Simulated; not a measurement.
# Single-point calculation, with input and output: CmSe

- system: CmSe (R-3m, 4 atoms in the cell)
- method: DFT, PBE, plane waves, PAW

The structure was built on a prototype by a generator; it need not be a known phase. The run did not end well.

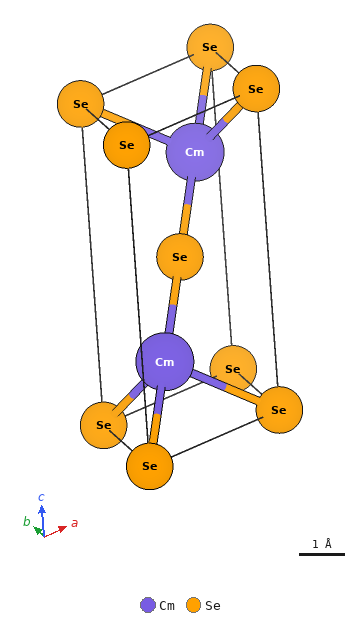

Fig. 1: The input geometry (ball-and-stick view of the reduced cell, seen slightly off an axis). Near neighbours in the crystal (not all of them lie inside the picture): Cm has 6 Se at 2.93 Å; Se has 6 Cm at 2.93 Å.

## Input
```yaml
crystal:
  lattice:
    - [0.0, 2.9259297449, 2.9259297449]
    - [2.9259297449, 0.0, 2.9259297449]
    - [5.8851857698, 5.8851857698, -0.03332628]
  atoms:
    - { symbol: Cm, position: [0.5, 0.5, 0.25], spin: 7.0 }
    - { symbol: Se, position: [4.0e-10, 4.0e-10, -6.0e-10] }
    - { symbol: Cm, position: [0.5, 0.5, 0.75], spin: -7.0 }
    - { symbol: Se, position: [-4.0e-10, -4.0e-10, 0.5000000006] }
basis:
  ecutwfc: 420
  ecutrho_ratio: 4
kpoints:
  mp_grid: { grid: [10, 10, 5] }
hamiltonian:
  xc: pbe
scf:
  occupations: { method: gaussian, width: 0.05 }
  algorithm: direct_min
output:
  forces: true
  stress: true
magnetization:
  spin_polarized: true
```

Launch command:
```bash
dft run input.yaml --threads 2 --pin off --max-ram 3072MiB --backend cpu --events-out ev --progress --plain --runs-dir out
```

## The program's output
```
Engine: dft, x86_64-unknown-linux-gnu
Pseudopotentials: kind: paw
Pseudopotential: Cm, paw, valence charge 18, recommended cutoff 420 eV (normal), Cm.paw
Pseudopotential: Se, paw, valence charge 16, recommended cutoff 420 eV (normal), Se.paw
Functional definition: PBE
  parameter kappa = 0.804
  parameter beta = 0.06672455060314922
  exchange = pbe_x(kappa = kappa, mu = beta*pi^2/3)
  correlation = pbe_c(beta = beta)
Crystal: 4 atoms, lattice volume = 101.052 Å³
Basis set: ecut = 420 eV, 1925 PW (Γ), exchange–correlation on 60×60×120 points (8 copies of the dense FFT grid, shifted against one another)
Bands: 50, of which v1, the nominal top of the filled ones, is band 34 counted from 1 (33 counted from 0)
Symmetry: 12 space group operations
Space group: R-3m (ITA 166), of the structure as read, at distance tolerance 4.7e-5 Å
Magnetic group: BNS 166.102 (UNI 1332), of the structure as read, at distance tolerance 4.7e-5 Å
k-points: 58 of 500
Non-local potential: Cm, projectors of the file, l = 0: 3, l = 1: 2, l = 2: 2, l = 3: 3
Non-local potential: Se, projectors of the file, l = 0: 2, l = 1: 2, l = 2: 3, l = 3: 1
PAW form: soft (Blöchl's): semilocal exchange-correlation on the pseudo side does not see the compensation charge
PAW one-centre angular grid: Cm, 590 points (default); XC on 64 Gauss nodes
PAW one-centre angular grid: Se, 590 points (default); XC on 64 Gauss nodes
Initial density: superposition of atomic densities (chi_scale 0.1, normalization cell, long waves kept (reshape's long-wave potential 0.00 eV rms))
Starting moments: Σ|m| = 14 μB on 2 of 4 sites
Starting magnetic order: antiferromagnet; a translation exchanges its spin sublattices: spin-degenerate at every k-point
Initial wavefunctions: pseudopotential atomic-orbital guess
Functional: x = pbe(κ = 0.804, μ = 0.2195149727645171), c = pbe(β = 0.06672455060314922)
WARN: the translation (0, 0, 0.5) carries every atom to within crystal.symmetry.tolerance of an atom of its element with the starting moment reversed, but both spin channels are solved: site 1 translated lies 1.65e-9 (fractional; 8.18e-9 Å) from site 3 (counted from 0 in this solve's list of atoms, which can differ from the deck's where the deck declares a space group, asks for a supercell or sets defects), and one channel is solved only where every such distance is under 5.68e-14 (fractional). A two-channel solve makes about twice the Hamiltonian applications of a one-channel solve. Where the deck types every atom, coordinates typed digit for digit as the partner's plus the translation, between 0 and 1 (0.2553 and 0.7553), lie under that distance; relaxed ones, or ones converted from Cartesian, may not. crystal.symmetry.spin_inversion_symmetry: false solves both channels without this notice (see the input reference for what else it changes)
iter 1 solved again at ethr=1.80e-2 eV; its pass at ethr=1.00e-1 eV (dr2=1.22e1 eV) is discarded
SCF iter   1: F=—  HF=-43336.528816 eV  |F-HF|=—  |Δ(HF+E_count)|=         —  Δρ=4.03e-2 (↑4.03e-2 ↓4.03e-2)  dr2=1.21e1  dr2_m=1.07e-2  M=-0.000 μB ∫|m|=13.973 μB  β_m=0.30  ethr=1.80e-2  ⟨swp⟩=2.7  Hψ=25564  notcnv=0
Mixer restart at iter 1: flushing history
preconditioner: auto → Kerker (q_TF=auto, 2.554 Å⁻¹)  [metal: Δε(μ)=0.018 eV  Ē_g=11.396 eV  σ=0.050 eV  W_gap=0.20  n_scr=28 (ndim 8)  ℏωp=24.5 eV  f_vac=0.000  D(μ)=3.66/eV (n_scr^D=28)]
spin=Collinear: Kerker preconditioning applied to the charge; magnetization (m = ρ↑ − ρ↓) channel mixes plain (no charge-response kernel on spin).
SCF iter   2: F=—  HF=-43335.040919 eV  |F-HF|=—  |Δ(HF+E_count)|=    1.49e0  Δρ=2.88e-2 (↑2.88e-2 ↓2.88e-2)  dr2=6.19e0  dr2_m=1.24e-2  M=0.000 μB ∫|m|=13.892 μB  β_m=0.60  ethr=1.77e-2  ⟨swp⟩=2.2  Hψ=11629  notcnv=0  defer=7
iter 3 solved again at ethr=2.32e-4 eV; its pass at ethr=9.11e-3 eV (dr2=1.58e-1 eV) is discarded
SCF iter   3: F=—  HF=-43333.508227 eV  |F-HF|=—  |Δ(HF+E_count)|=    1.53e0  Δρ=8.94e-3 (↑8.94e-3 ↓8.94e-3)  dr2=1.62e-1  dr2_m=3.37e-2  M=0.000 μB ∫|m|=13.689 μB  β_m=0.70  ethr=2.32e-4  ⟨swp⟩=3.1  Hψ=28773  notcnv=0  defer=5
SCF iter   4: F=—  HF=-43333.456676 eV  |F-HF|=—  |Δ(HF+E_count)|=   5.16e-2  Δρ=2.70e-3 (↑2.70e-3 ↓2.70e-3)  dr2=1.82e-2  dr2_m=8.24e-5  M=-0.000 μB ∫|m|=13.729 μB  ethr=2.32e-4  ⟨swp⟩=3.5  Hψ=15149  notcnv=0  defer=9
Mixer restart at iter 4: flushing history
SCF iter   5: F=—  HF=-43333.492643 eV  |F-HF|=—  |Δ(HF+E_count)|=   3.60e-2  Δρ=2.25e-3 (↑2.25e-3 ↓2.25e-3)  dr2=1.58e-2  dr2_m=1.10e-3  M=-0.001 μB ∫|m|=13.824 μB  ethr=2.67e-5  ⟨swp⟩=4.0  Hψ=17746  notcnv=0  defer=3
SCF iter   6: F=—  HF=-43333.488836 eV  |F-HF|=—  |Δ(HF+E_count)|=   3.81e-3  Δρ=4.55e-4 (↑4.55e-4 ↓3.66e-4)  dr2=1.17e-3  dr2_m=4.38e-5  M=-0.010 μB ∫|m|=13.882 μB  ethr=2.32e-5  ⟨swp⟩=3.0  Hψ=11850  notcnv=0  defer=1
SCF iter   7: F=—  HF=-43333.488713 eV  |F-HF|=—  |Δ(HF+E_count)|=   1.23e-4  Δρ=9.11e-5 (↑9.11e-5 ↓8.43e-5)  dr2=2.99e-5  dr2_m=4.22e-7  M=0.000 μB ∫|m|=13.884 μB  ethr=1.72e-6  ⟨swp⟩=2.0  Hψ=9857  notcnv=0  defer=1
SCF iter   8: F=—  HF=-43333.488710 eV  |F-HF|=—  |Δ(HF+E_count)|=   3.42e-6  Δρ=1.75e-5 (↑1.58e-5 ↓1.75e-5)  dr2=1.38e-6  dr2_m=7.09e-8  M=-0.000 μB ∫|m|=13.887 μB  ethr=4.39e-8  ⟨swp⟩=3.3  Hψ=10497  notcnv=0
Mixer restart at iter 8: flushing history
SCF iter   9: F=—  HF=-43333.488710 eV  |F-HF|=—  |Δ(HF+E_count)|=   2.24e-7  Δρ=4.69e-6 (↑4.69e-6 ↓4.16e-6)  dr2=8.75e-8  dr2_m=6.02e-9  M=0.000 μB ∫|m|=13.887 μB  β_m=0.70  ethr=2.03e-9  ⟨swp⟩=4.0  Hψ=13080  notcnv=0
SCF iter  10: F=-43333.488710 eV  HF=-43333.488710 eV  |F-HF|=1.67e-8  |Δ(HF+E_count)|=   1.85e-8  Δρ=2.25e-6 (↑2.25e-6 ↓1.34e-6)  dr2=1.15e-8  dr2_m=1.62e-9  M=-0.000 μB ∫|m|=13.887 μB  ethr=1.29e-10  ⟨swp⟩=4.0  Hψ=13534  notcnv=0
SCF 1 converged in 10 iterations: F = -43333.488710 eV  dr2 = 1.15e-8
  Residual-converged pass: ⟨swp⟩=2.5  Hψ=9827  notcnv=0  max |occ|·‖R‖ = 6.6e-6 eV (tolerance 6.7e-6 eV)  dr2=1.07e-8  dr2_m=1.60e-9  dr2_onsite=1.52e-8  max |Δocc| = 7.3e-10
  greatest PAW one-centre occupation: 1.000 electrons in one spin orbital (limit 2), on the Se atom at site 3 (counted from 0), in its partial waves of l = 2
```

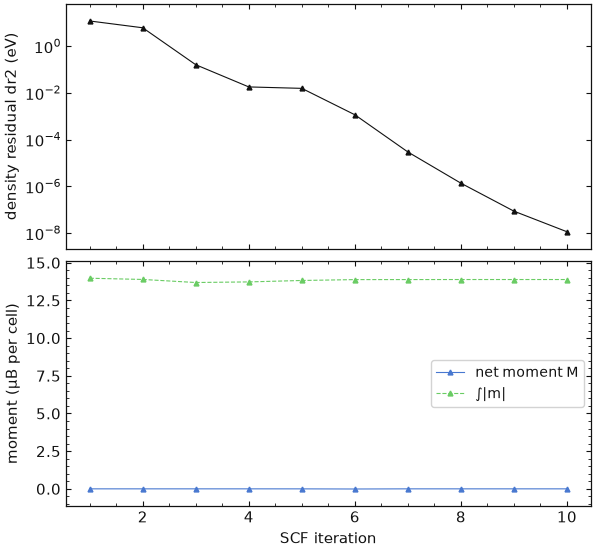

Fig. 2: Convergence of the self-consistent field: density residual dr2 and magnetic moment against the SCF iteration. The run ended after 10 iterations. The net moment stays at 0.0 μB per cell.

```
Step cancelled. What follows is not a result of the run: it is the report of the last solve that finished, which converged after 10 SCF iterations.
Magnetization: -0.0000 μB (34.0000 up, 34.0000 down)
Absolute magnetization: 13.8893 μB (∫|ρ↑−ρ↓|, with the PAW one-centre terms)
Spin contamination: 6.8474 ħ² per cell (⟨S²⟩ above its minimum at these occupations)
Per-site moments (μB) at R_I (Å): [(6.537024484965006, 1.2103925517417211), (1.2651039191598429e-8, 1.2103925497830672), (-6.537025852671996, 1.2103925497830668), (1.2651039068652875e-8, 1.2103925497830668)]
Free energy (F): -43333.488710 eV
Harris-Foulkes:  -43333.488710 eV  (|F-HF|=1.67e-8)
Internal energy: -43333.485267 eV  (E = F + TS)
E sigma→0 (E₀):  -43333.486989 eV
Entropy (-TS):   -0.003443 eV (-0.861 meV/atom)
Fermi energy:    14.608872 eV
--- Per-component energies (eV) ---
  E_band       = -589.746083
  E_kinetic    = 956.478940
  E_local      = -7989.212554  (includes V_loc(G=0)·N_el)
  E_nonlocal   = 381.706293
  E_hartree    = 3585.790255
  E_xc         = -562.201924
  E_vxc        = -583.429475  (∫ρ·V_xc dr)
  E_paw        = -31640.825241  (= ΣΔE_a)
  E_vpaw       = -526.873229  (= ΣTr[D̂ρ^β])
  E_aug_tail   = -0.001191  (compensation charges beyond the density's cutoff)
  E_ewald      = -8065.219846
  E_smearing   = -0.003443  (= −TS)
  E_closure    = -0.000000  (closes the sum)
  Σ components = -43333.488710   (vs F -43333.488710, Δ=0.00e0)
--- Forces (eV/Å), atoms counted from 1 ---
  atom   1  Cm     0.00000000    -0.00000000     0.00000000
  atom   2  Se     0.00000716     0.00000716    -0.00000716
  atom   3  Cm     0.00000000    -0.00000000     0.00000000
  atom   4  Se    -0.00000716    -0.00000716     0.00000716
  max |Σ_I F_I| component: 0.00e0 eV/Å
--- Stress (GPa, compression-positive) ---
       -0.000267       0.004763      -0.004763
        0.004763      -0.000267      -0.004763
       -0.004763      -0.004763      -0.000267
  P = ⅓ Tr σ = -0.0003 GPa (-0.003 kbar)
--- Band table (eV; the first three rows and the last of 116) ---
  k-point 0 ↑: bands = ["-37.5004", "-34.1288", "-34.1288", "-34.1288", "-34.1288", "-34.1199", "-34.1198", "-34.1180", "-34.1180", "-34.1179", "-34.1179", "-33.8589", "-7.7656", "-7.5127", "-7.5127", "-5.1657", "-4.8669", "-4.8669", "-0.2112", "1.1509", "7.9998", "10.0442", "10.0442", "10.6139", "10.6186", "10.6186", "11.3558", "11.4151", "11.4151", "11.5340", "12.4602", "12.5226", "12.5226", "14.8530", "14.9053", "14.9371", "15.0085", "15.0085", "15.1561", "15.1561", "15.3922", "15.5336", "15.6713", "15.6713", "16.0618", "16.0618", "17.7834", "17.9402", "18.2548", "18.2548"]
  k-point 1 ↑: bands = ["-37.5004", "-34.1288", "-34.1288", "-34.1288", "-34.1288", "-34.1199", "-34.1198", "-34.1180", "-34.1180", "-34.1179", "-34.1179", "-33.8589", "-7.7604", "-7.5127", "-7.5127", "-5.1844", "-4.8669", "-4.8669", "-0.0860", "1.0129", "8.2306", "10.1072", "10.1072", "10.3753", "10.6034", "10.6034", "11.3492", "11.4123", "11.4123", "11.5340", "12.1379", "12.3525", "12.3525", "14.5285", "14.9146", "14.9146", "15.1625", "15.2366", "15.3011", "15.3011", "15.3922", "15.5341", "15.5341", "16.0322", "16.7617", "16.7617", "16.9268", "17.7905", "17.7905", "18.7807"]
  k-point 2 ↑: bands = ["-37.5004", "-34.1288", "-34.1288", "-34.1288", "-34.1288", "-34.1199", "-34.1198", "-34.1180", "-34.1180", "-34.1179", "-34.1179", "-33.8589", "-7.7519", "-7.5127", "-7.5127", "-5.2144", "-4.8670", "-4.8670", "0.2393", "0.6680", "8.8525", "9.6790", "10.2387", "10.2387", "10.5581", "10.5581", "11.3358", "11.4078", "11.4078", "11.5340", "11.8475", "12.0921", "12.0921", "14.3023", "14.8612", "14.8612", "15.2057", "15.2319", "15.2319", "15.3922", "15.7034", "15.9762", "15.9762", "16.2207", "16.9755", "16.9755", "17.3149", "18.0014", "18.0014", "18.5910"]
  k-point 57 ↓: bands = ["-37.4956", "-34.1355", "-34.1288", "-34.1288", "-34.1283", "-34.1197", "-34.1197", "-34.1179", "-34.1179", "-34.1179", "-34.1178", "-33.8449", "-7.7541", "-7.6932", "-7.6418", "-5.2259", "-5.1305", "-5.0004", "0.7015", "0.8484", "8.8140", "9.3638", "10.1120", "10.2916", "10.3101", "10.3775", "11.3554", "11.4271", "11.4284", "11.4344", "11.5005", "11.5493", "11.5545", "14.8520", "14.8638", "14.9209", "14.9726", "15.1577", "15.1836", "15.2595", "16.3808", "16.5012", "16.6985", "17.6560", "17.7013", "17.8026", "18.0126", "18.9586", "19.4132", "20.8185"]
End of that report.
Error: SIGTERM received: cancelled by the caller after 5 completed passes of a stability check
```

## Outcome

| quantity | value |
| --- | --- |
| outcome | stopped at the time limit |
| space group (tolerance 0.01 Å) | R-3m (166) |
| hardware | 2 threads of an x86-64 CPU, shared host |
| wall time | 82 s (CPU time 2.7 min) |
| peak memory | 1.6 GiB |

## What went wrong

Settings chosen away from the usual ones: scf.algorithm = "direct_min". The run was cut off by its time limit, so the output is incomplete. Notes on the run: cancelled by the caller after 5 completed passes of a stability check.
